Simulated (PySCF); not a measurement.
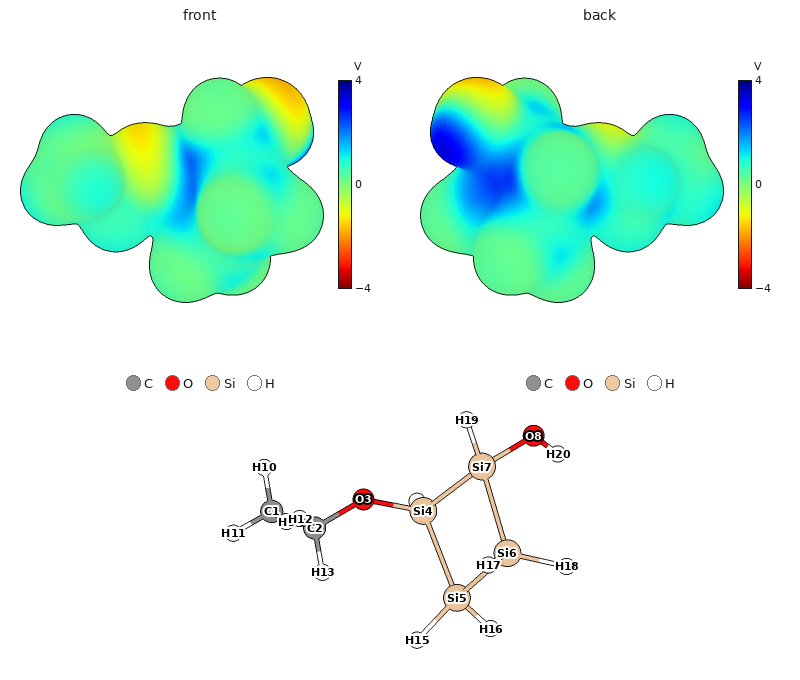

C₂H₁₂O₂Si₄. The molecular electrostatic potential painted on the density surface at 0.004 e/bohr³, seen from the front and from behind; red is negative and blue positive. The bare structure is drawn below in the same view.

Geometry: GFN2-xTB.

The calculation used PBE0/pcSseg-1, SCF density, gas phase, non-relativistic (PySCF 2.14.0).

```csv
atom,x (Å),y (Å),z (Å)
C,3.3311,-0.4095,-0.0938
C,2.1246,-0.1853,-0.9912
O,0.9868,-0.7383,-0.4080
Si,-0.5627,-0.5350,-0.8879
Si,-1.2014,1.7228,-0.5528
Si,-2.1137,1.1115,1.5436
Si,-1.7105,-1.1729,1.0452
O,-3.0953,-1.9938,0.7088
H,3.1697,0.0669,0.8701
H,3.4806,-1.4741,0.0677
H,4.2210,0.0100,-0.5551
H,2.2916,-0.6482,-1.9723
H,1.9658,0.8899,-1.1518
H,-0.6860,-1.0922,-2.2587
H,-0.1537,2.7599,-0.5468
H,-2.1675,2.2828,-1.5142
H,-1.4017,1.6624,2.7079
H,-3.5035,1.5302,1.8075
H,-1.2078,-2.1148,2.0485
H,-3.7726,-1.6617,0.1303
```

> Which sites attract a positive test charge, and which a negative one?

A positive charge is drawn to the negative regions and a negative charge to the positive ones. The most negative region (about −1.7 V) lies over O8, the most positive (about +3.1 V) over H20. O8 is a likely acceptor of a hydrogen bond.

> How polar is the molecule by this calculation?

Its dipole moment is 1.64 D.

Run time: the PBE0/pcSseg-1 NMR shielding run behind this (20 atoms in its input) needed 86 s (wall time) on one thread of Arm Neoverse V1, with a peak memory of 1.1 GiB. The host was shared, so the time is rough.
